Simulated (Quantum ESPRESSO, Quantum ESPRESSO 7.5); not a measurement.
**2H-MoSe2 on 2H-MoS2, AA' stacking, stepped through the field along the normal**

Aim: how the results for 2H-MoSe2 on 2H-MoS2, AA' stacking change with the field along the normal.

Calculated with Quantum ESPRESSO 7.5; plane-wave DFT, PBE, GBRV ultrasoft pseudopotentials (geometry by pw.x at PBE-D3(BJ), GBRV ultrasoft).

### 1. Set-up

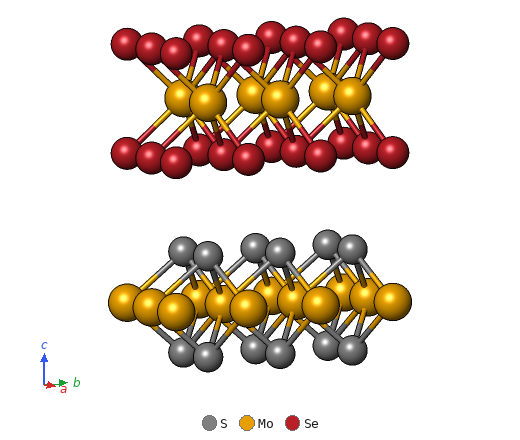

The cell as given, from the side, with the c axis up (sulfur grey, molybdenum orange, selenium red). 2×3×1 cells are drawn. Bonds to atoms that aren't drawn are left out. Some periodic images of atoms are drawn too.

The cell holds 6 atoms: 2 S, 2 Mo and 2 Se. Cell: a = 3.250 Å, b = 3.250 Å, c = 26.994 Å, α = 90.0°, β = 90.0°, γ = 120.0°. Vacuum lies along c.

Set-up: Cell and atoms are relaxed without a field with a D3(BJ) correction and then held. Sawtooth field with dipole correction, 17 Å of vacuum in the starting cell, Fermi-Dirac smearing of 0.002 Ry; bands along a path at each field.

Members -0.05, 0.1, -0.1, 0.2, -0.2, 0.3 and -0.3 took the same steps and show in the table alone.

### 2. Relaxing cell and ions of the reference

What the set-up leaves free in this member is relaxed.

Contents of ref.relax.in:

```
&control
  prefix = 'ref.relax'
  outdir = './out'
  pseudo_dir = './pseudo'
  nstep = 80
  forc_conv_thr = 0.0004
  calculation = 'vc-relax'
  etot_conv_thr = 1e-06
/
&system
  ibrav = 0
  nat = 6
  ntyp = 3
  ecutwfc = 50
  ecutrho = 250
  vdw_corr = 'grimme-d3'
  dftd3_version = 4
  occupations = 'smearing'
  smearing = 'fd'
  degauss = 0.004
/
&electrons
  conv_thr = 1e-09
  mixing_beta = 0.4
  electron_maxstep = 120
  mixing_mode = 'plain'
/
&ions
/
&cell
  cell_dofree = '2Dxy'
  press_conv_thr = 0.3
/
ATOMIC_SPECIES
  S   32.0600  s_pbe_v1.4.uspp.F.UPF
  Mo  95.9500  mo_pbe_v1.uspp.F.UPF
  Se  78.9710  se_pbe_v1.uspp.F.UPF
CELL_PARAMETERS angstrom
  3.25000000000000 0.00000000000000 0.00000000000000
  -1.62500000000000 2.81458256229943 0.00000000000000
  0.00000000000000 0.00000000000000 26.99366141154990
ATOMIC_POSITIONS crystal
  S   0.333333333300 0.666666666700 0.314888738893
  Mo  0.000000000000 0.000000000000 0.375321402848
  S   0.333333333300 0.666666666700 0.435754066804
  Se  0.000000000000 0.000000000000 0.554300415563
  Mo  0.333333333300 0.666666666700 0.619705838335
  Se  0.000000000000 0.000000000000 0.685111261107
K_POINTS automatic
  12 12 1 0 0 0
```

Command:

```bash
OMP_NUM_THREADS=1 mpirun -n 4 pw.x -nk 4 -in ref.relax.in > ref.relax.out
```

Log:

```text
Program PWSCF v.7.5 starts
[citation notice left out]

     Parallel version (MPI & OpenMP), running on       4 processor cores
     Number of MPI processes:                 4
     Threads/MPI process:                     1

     MPI processes distributed on     1 nodes
[...]
Current dimensions of program PWSCF are:
     Max number of different atomic species (ntypx) = 10
     Max number of k-points (npk) =  40000
     Max angular momentum in pseudopotentials (lmaxx) =  4
     Message from routine setup:
     using ibrav=0 with symmetry is DISCOURAGED, use correct ibrav instead

     K-points division:     npool     =       4
     Subspace diagonalization in iterative solution of the eigenvalue problem:
     a serial algorithm will be used

     G-vector sticks info
     --------------------
     sticks:   dense  smooth     PW     G-vecs:    dense   smooth      PW
     Sum         649     511    163               111377    79471   13139

     Using Slab Decomposition

     bravais-lattice index     =            0
     lattice parameter (alat)  =       6.1416  a.u.
     unit-cell volume          =    1666.3098 (a.u.)^3
     number of atoms/cell      =            6
     number of atomic types    =            3
     number of electrons       =        52.00
     number of Kohn-Sham states=           31
     kinetic-energy cutoff     =      50.0000  Ry
     charge density cutoff     =     250.0000  Ry
     scf convergence threshold =      1.0E-09
     mixing beta               =       0.4000
     number of iterations used =            8  plain     mixing
     energy convergence thresh.=      1.0E-06
     force convergence thresh. =      4.0E-04
     press convergence thresh. =      3.0E-01
     Exchange-correlation= SLA  PW   PBE  PBE
                           (   1   4   3   4   0   0   0)
     nstep                     =           80

     celldm(1)=   6.141610  celldm(2)=   0.000000  celldm(3)=   0.000000
     celldm(4)=   0.000000  celldm(5)=   0.000000  celldm(6)=   0.000000

     crystal axes: (cart. coord. in units of alat)
               a(1) = (   1.000000   0.000000   0.000000 )
               a(2) = (  -0.500000   0.866025   0.000000 )
               a(3) = (   0.000000   0.000000   8.305742 )

     reciprocal axes: (cart. coord. in units 2 pi/alat)
               b(1) = (  1.000000  0.577350 -0.000000 )
               b(2) = (  0.000000  1.154701  0.000000 )
               b(3) = (  0.000000 -0.000000  0.120399 )

     PseudoPot. # 1 for S  read from file:
     ./pseudo/s_pbe_v1.4.uspp.F.UPF
     Pseudo is Ultrasoft + core correction, Zval =  6.0
     Generated by new atomic code, or converted to UPF format
     Using radial grid of  907 points,  6 beta functions with:
                l(1) =   0
                l(2) =   0
                l(3) =   1
                l(4) =   1
                l(5) =   2
                l(6) =   2
     Q(r) pseudized with  8 coefficients,  rinner =    1.300   1.300   1.300
                                                       1.300   1.300

     PseudoPot. # 2 for Mo read from file:
     ./pseudo/mo_pbe_v1.uspp.F.UPF
     Pseudo is Ultrasoft + core correction, Zval = 14.0
     Generated by new atomic code, or converted to UPF format
     Using radial grid of  889 points,  6 beta functions with:
                l(1) =   0
                l(2) =   0
                l(3) =   1
                l(4) =   1
                l(5) =   2
                l(6) =   2
     Q(r) pseudized with  6 coefficients,  rinner =    1.000   1.000   1.000
                                                       1.000   1.000

     PseudoPot. # 3 for Se read from file:
     ./pseudo/se_pbe_v1.uspp.F.UPF
     Pseudo is Ultrasoft + core correction, Zval =  6.0
     Generated by new atomic code, or converted to UPF format
     Using radial grid of  877 points,  6 beta functions with:
                l(1) =   0
                l(2) =   0
                l(3) =   1
                l(4) =   1
                l(5) =   2
                l(6) =   2
     Q(r) pseudized with  8 coefficients,  rinner =    1.300   1.300   1.300
                                                       1.300   1.300

     atomic species   valence    mass     pseudopotential
     S                 6.00    32.06000     S ( 1.00)
     Mo               14.00    95.95000     Mo( 1.00)
     Se                6.00    78.97100     Se( 1.00)

      6 Sym. Ops. (no inversion) found

   Cartesian axes

     site n.     atom                  positions (alat units)
         1        S      tau(   1) = (  -0.0000000   0.5773503   2.6153846  )
         2        Mo     tau(   2) = (   0.0000000   0.0000000   3.1173227  )
         3        S      tau(   3) = (  -0.0000000   0.5773503   3.6192608  )
         4        Se     tau(   4) = (   0.0000000   0.0000000   4.6038762  )
         5        Mo     tau(   5) = (  -0.0000000   0.5773503   5.1471168  )
         6        Se     tau(   6) = (   0.0000000   0.0000000   5.6903574  )

     --------------------------------------------
     DFT-D3 Dispersion Correction (3-body terms):
     --------------------------------------------
       Reference C6 values for interpolation:

         atom   Coordination number   C6
         S          0.000           268.01
         S          0.995           261.99
         S          1.990           251.62
         Se         0.000           427.35
         Se         0.990           427.57
         Se         1.981           421.05
         Mo         0.000          1691.79
         Mo         1.942          1004.01
         Mo        11.056           674.22

       Values used:

         atom   Coordination number  R0_AB[au]  C6      C8
         S          3.445            3.128    251.62  12327.25
         Mo         9.348            3.547    674.22  77634.20
         S          3.520            3.128    251.62  12327.25
         Se         4.171            3.332    421.05  29958.36
         Mo         9.371            3.547    674.22  77634.20
         Se         4.093            3.332    421.05  29958.36

         Molecular C6 ( Ry / a.u.^6 ) =     15532.08

     number of k points=    19  Fermi-Dirac smearing, width (Ry)=  0.0040
                       cart. coord. in units 2pi/alat
        k(    1) = (   0.0000000   0.0000000   0.0000000), wk =   0.0138889
        k(    2) = (   0.0000000   0.0962250   0.0000000), wk =   0.0833333
        k(    3) = (   0.0000000   0.1924501   0.0000000), wk =   0.0833333
        k(    4) = (   0.0000000   0.2886751   0.0000000), wk =   0.0833333
[...]
negative rho (up, down):  2.841E-03 0.000E+00
          total   stress  (Ry/bohr**3)                   (kbar)     P=      -26.41
  -0.00012920  -0.00000000   0.00000000          -19.01       -0.00        0.00
  -0.00000000  -0.00012920   0.00000000           -0.00      -19.01        0.00
   0.00000000  -0.00000000  -0.00028029            0.00       -0.00      -41.23

     Energy error            =      1.2E-02 Ry
     Gradient error          =      3.9E-02 Ry/Bohr
     Cell gradient error     =      1.9E+01 kbar

     number of scf cycles    =   2
     number of bfgs steps    =   1

     enthalpy           old  =    -414.5618393783 Ry
     enthalpy           new  =    -414.5740469636 Ry

     CASE: enthalpy          _new < enthalpy          _old

     new trust radius        =       0.0670766219 bohr
     new conv_thr            =       0.0000000010 Ry

     new unit-cell volume =   1630.87990 a.u.^3 (   241.67147 Ang^3 )
     density =      2.84436 g/cm^3

CELL_PARAMETERS (angstrom)
   3.215262801   0.000000000   0.000000000
  -1.607631400   2.784499265   0.000000000
   0.000000000   0.000000000  26.993661412

ATOMIC_POSITIONS (crystal)
S                0.3333333333        0.6666666667        0.3173991054
Mo               0.0000000000        0.0000000000        0.3753678344
S                0.3333333333        0.6666666667        0.4333555340
Se              -0.0000000000       -0.0000000000        0.5560844868
Mo               0.3333333333        0.6666666667        0.6196654167
Se               0.0000000000        0.0000000000        0.6832093463

[...]
NEW-OLD atomic charge density approx. for the potential
     New effective cutoffs (rho, wfc):  255.00   51.07

     negative rho (up, down):  2.737E-03 0.000E+00

     total cpu time spent up to now is      149.1 secs

     per-process dynamical memory:   126.5 Mb

     Self-consistent Calculation

     iteration #  1     ecut=    50.00 Ry     beta= 0.40
     Davidson diagonalization with overlap
     ethr =  1.00E-06,  avg # of iterations =  8.1

     negative rho (up, down):  2.733E-03 0.000E+00

     total cpu time spent up to now is      157.5 secs

     total energy              =    -414.58008888 Ry
     estimated scf accuracy    <       0.00172845 Ry

[...]
iteration # 12     ecut=    50.00 Ry     beta= 0.40
[...]
negative rho (up, down):  2.721E-03 0.000E+00

[...]
End of self-consistent calculation

[...]
the Fermi energy is     2.7053 ev

!    total energy              =    -414.58079264 Ry
     estimated scf accuracy    <          8.4E-10 Ry
     smearing contrib. (-TS)   =      -0.00000101 Ry
     internal energy E=F+TS    =    -414.58079163 Ry

     The total energy is F=E-TS. E is the sum of the following terms:
     one-electron contribution =   -2899.76028129 Ry
     hartree contribution      =    1456.33643245 Ry
     xc contribution           =    -115.11191021 Ry
     ewald contribution        =    1144.11558234 Ry
     DFT-D3 Dispersion         =      -0.16061491 Ry

     convergence has been achieved in  12 iterations

     negative rho (up, down):  2.721E-03 0.000E+00

     Forces acting on atoms (cartesian axes, Ry/au):

     atom    1 type  1   force =     0.00000000    0.00000000    0.01336523
     atom    2 type  2   force =     0.00000000   -0.00000000    0.00127625
     atom    3 type  1   force =    -0.00000000    0.00000000   -0.01123332
     atom    4 type  3   force =     0.00000000    0.00000000    0.00847839
     atom    5 type  2   force =     0.00000000   -0.00000000   -0.00122010
     atom    6 type  3   force =    -0.00000000    0.00000000   -0.01066646

     Total force =     0.022217     Total SCF correction =     0.000143

     Computing stress (Cartesian axis) and pressure

     negative rho (up, down):  2.721E-03 0.000E+00
          total   stress  (Ry/bohr**3)                   (kbar)     P=       -8.57
  -0.00003273  -0.00000000   0.00000000           -4.81       -0.00        0.00
   0.00000000  -0.00003273   0.00000000            0.00       -4.81        0.00
   0.00000000   0.00000000  -0.00010933            0.00        0.00      -16.08

     Energy error            =      6.7E-03 Ry
     Gradient error          =      1.3E-02 Ry/Bohr
     Cell gradient error     =      4.8E+00 kbar

     number of scf cycles    =   3
     number of bfgs steps    =   2

     enthalpy           old  =    -414.5740469636 Ry
     enthalpy           new  =    -414.5807926384 Ry

     CASE: enthalpy          _new < enthalpy          _old

     new trust radius        =       0.0317691878 bohr
     new conv_thr            =       0.0000000003 Ry

     new unit-cell volume =   1623.68790 a.u.^3 (   240.60572 Ang^3 )
     density =      2.85696 g/cm^3

CELL_PARAMETERS (angstrom)
   3.208165491   0.000000000   0.000000000
  -1.604082746   2.778352815   0.000000000
   0.000000000   0.000000000  26.993661412

ATOMIC_POSITIONS (crystal)
S                0.3333333333        0.6666666667        0.3180219009
Mo              -0.0000000000       -0.0000000000        0.3754106892
S                0.3333333333        0.6666666667        0.4328056460
Se              -0.0000000000       -0.0000000000        0.5564963154
Mo               0.3333333333        0.6666666667        0.6196251140
Se               0.0000000000        0.0000000000        0.6827220582

[...]
NEW-OLD atomic charge density approx. for the potential
     New effective cutoffs (rho, wfc):  256.10   51.30

     negative rho (up, down):  2.679E-03 0.000E+00

     total cpu time spent up to now is      203.8 secs

     per-process dynamical memory:   126.5 Mb

[...]
!    total energy              =    -414.58146216 Ry
[...]
Total force =     0.002991     Total SCF correction =     0.000056
[...]
number of bfgs steps    =   3
[...]
new trust radius        =       0.0029596322 bohr
[...]
!    total energy              =    -414.58148228 Ry
[...]
Total force =     0.003042     Total SCF correction =     0.000020
[...]
number of bfgs steps    =   4
[...]
new trust radius        =       0.0032555954 bohr
[...]
!    total energy              =    -414.58150424 Ry
[...]
Total force =     0.003197     Total SCF correction =     0.000021
[...]
number of bfgs steps    =   5
[...]
new trust radius        =       0.0048833931 bohr
[...]
!    total energy              =    -414.58240800 Ry
[...]
Total force =     0.007304     Total SCF correction =     0.000015
[...]
number of bfgs steps    =  14
[...]
new trust radius        =       0.0951747650 bohr
[...]
!    total energy              =    -414.58261347 Ry
[...]
Total force =     0.005879     Total SCF correction =     0.000011
[...]
number of bfgs steps    =  15
[...]
new trust radius        =       0.0185772627 bohr
[...]
Self-consistent Calculation

     iteration #  1     ecut=    50.00 Ry     beta= 0.40
     Davidson diagonalization with overlap
     ethr =  1.00E-06,  avg # of iterations =  6.4

     Threshold (ethr) on eigenvalues was too large:
     Diagonalizing with lowered threshold

     Davidson diagonalization with overlap
     ethr =  5.09E-08,  avg # of iterations =  5.1

     negative rho (up, down):  2.732E-03 0.000E+00

     total cpu time spent up to now is      963.8 secs

     total energy              =    -414.58271504 Ry
     estimated scf accuracy    <       0.00004829 Ry

[...]
iteration #
[key lines of the parts left out:]
total energy              =    -414.58272993 Ry
the Fermi energy is     2.6015 ev
convergence has been achieved in  14 iterations
```

Run time: 21 min. Hardware: 4 MPI ranks of Arm Neoverse V1, shared host; peak memory 1 GiB.

The steps of the relaxation:

| step | energy less that of the first step (eV) | largest force (eV/Å) | volume (Å³) |
| --- | --- | --- | --- |
| 1 | 0.0000 | 1.5678 | 246.92 |
| 2 | -0.1661 | 1.0149 | 244.35 |
| 3 | -0.2579 | 0.3436 | 241.67 |
| 4 | -0.2670 | 0.0440 | 240.61 |
| 5 | -0.2673 | 0.0467 | 240.78 |
| 6 | -0.2676 | 0.0497 | 240.98 |
| 7 | -0.2680 | 0.0516 | 241.24 |
| 8 | -0.2684 | 0.0500 | 241.55 |
| 9 | -0.2689 | 0.0423 | 241.93 |
| 10 | -0.2695 | 0.0525 | 242.37 |
| 11 | -0.2702 | 0.0720 | 242.80 |
| 12 | -0.2713 | 0.0863 | 243.09 |
| 13 | -0.2731 | 0.0980 | 243.34 |
| 14 | -0.2760 | 0.1052 | 243.54 |
| 15 | -0.2798 | 0.1088 | 243.62 |
| 16 | -0.2826 | 0.0890 | 243.12 |
| 17 | -0.2842 | 0.0622 | 242.44 |
| 18 | -0.2850 | 0.0250 | 241.80 |
| 19 | -0.2850 | 0.0063 | 241.62 |
| 20 | -0.2850 | 0.0028 | 241.63 |
| 21 | -0.2846 | 0.0031 | 241.63 |

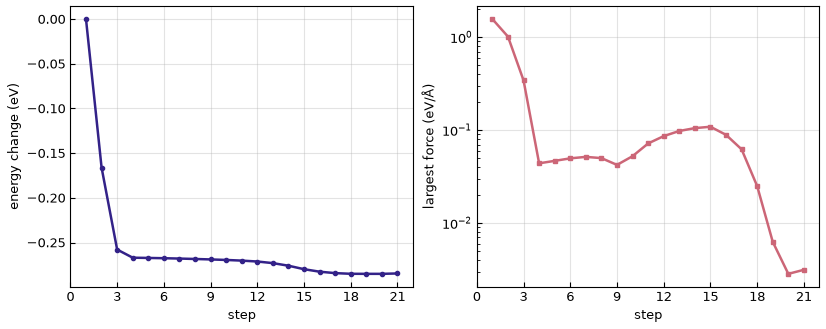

Energy and largest force along the relaxation.

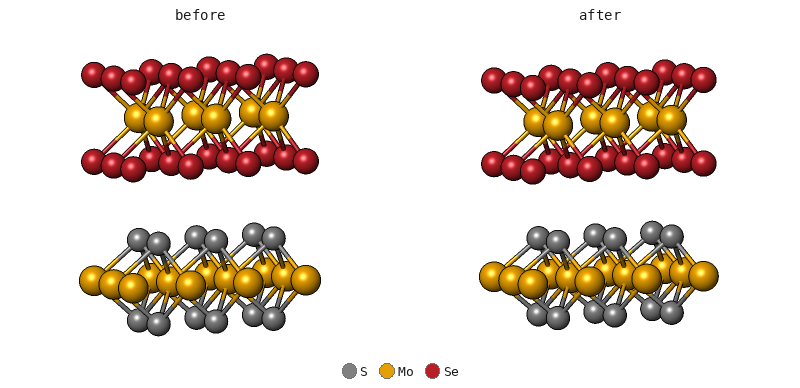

The structure before and after the relaxation, drawn at the same scale. Bonds to atoms that aren't drawn are left out.

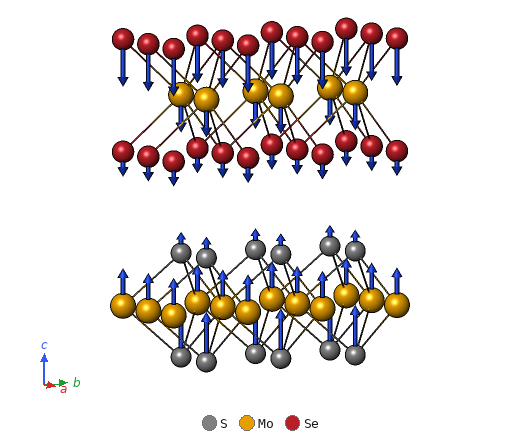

Displacements in the relaxation, exaggerated, measured against the changing cell; the longest in the cell stands for 0.25 Å. Bonds to atoms that aren't drawn are left out. 2×3×1 cells are drawn. Some periodic images of atoms are drawn too.

| cell as run | before | after | change |
| --- | --- | --- | --- |
| a (Å) | 3.250 | 3.215 | -1.1 % |
| b (Å) | 3.250 | 3.215 | -1.1 % |

The atoms that moved most (Å, along periodic axes as changes of fractional coordinates times the final cell, across vacuum about the mean position):

| atom | dx | dy | dz | length |
| --- | --- | --- | --- | --- |
| S1 | 0.000 | 0.000 | 0.247 | 0.247 |
| Se6 | 0.000 | 0.000 | -0.228 | 0.228 |
| Mo5 | 0.000 | 0.000 | -0.161 | 0.161 |
| Mo2 | 0.000 | 0.000 | 0.161 | 0.161 |
| Se4 | 0.000 | 0.000 | -0.094 | 0.094 |
| S3 | 0.000 | 0.000 | 0.075 | 0.075 |

Final coordinates:

```cif
data_structure
_symmetry_space_group_name_H-M 'P 1'
_symmetry_Int_Tables_number 1
_cell_length_a 3.2150
_cell_length_b 3.2150
_cell_length_c 26.9937
_cell_angle_alpha 90.000
_cell_angle_beta 90.000
_cell_angle_gamma 120.000
_cell_volume 241.63
loop_
_atom_site_label
_atom_site_type_symbol
_atom_site_fract_x
_atom_site_fract_y
_atom_site_fract_z
_atom_site_occupancy
S1 S 0.33333 0.66667 0.32403 1
Mo2 Mo 0.00000 0.00000 0.38129 1
S3 S 0.33333 0.66667 0.43855 1
Se4 Se 0.00000 0.00000 0.55082 1
Mo5 Mo 0.33333 0.66667 0.61374 1
Se6 Se 0.00000 0.00000 0.67666 1
```

 The last row is no step: it is a fresh SCF in the final cell with a new plane-wave basis, +0 meV from the row before.

Read from the output:

* free energy: -5640.6858 eV
* Fermi energy: 2.672 eV

(Continued in part 2 of 4.)

[Logs are printed without paths, hosts, clocks, repeated set-up lines and the standing remarks that a program may print on its own settings, such as how far it seeks lower states.]

[Hosts, paths, dates, database ids (printed as entryN), source tags and the programs' standing remarks are cut or masked in the printed files.]

[Maps of the electrostatic potential energy from the unnamed code leave out the sawtooth potential of an applied field or a dipole correction, so their vacuum need not be flat; planar profiles and work functions include it.]
